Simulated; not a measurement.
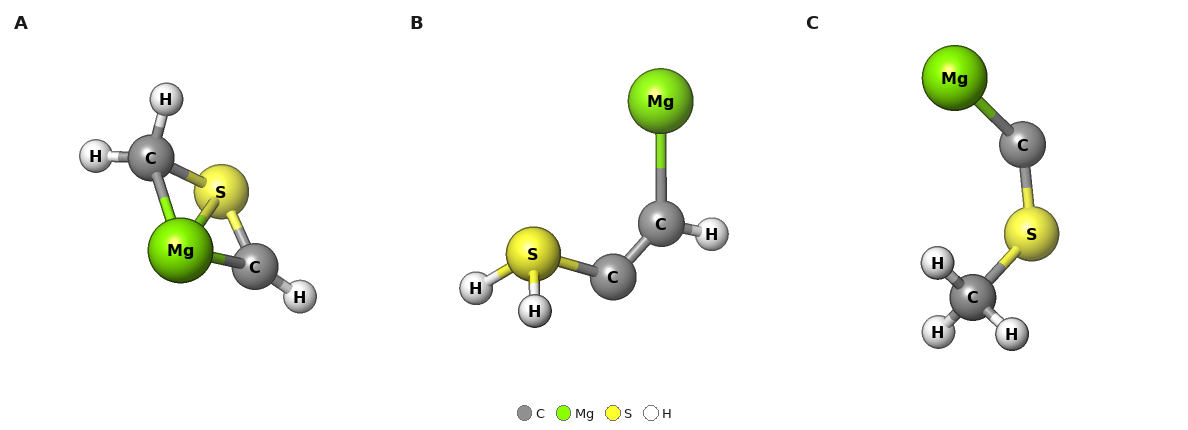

3 stationary structures of one formula. The species has charge +1 and is a spin singlet. Geometries: PBE-D4/def2-SVP. Electronic energies: PBE-D4/def2-SVP, without zero-point energy. No frequency run is at hand to confirm each as a minimum. Each is one conformer, not always the lowest.

**Which is lowest in energy, and by how much?**

A is lowest (Cs); C lies 1.216 eV above it (Cs), B lies 2.072 eV above it (Cs).

Run times: 3 timed runs behind this (inputs of 7 atoms) took 20 to 23 s of wall time each, on 2 threads of Arm Neoverse V1. The hosts were shared, and the program was a development build.
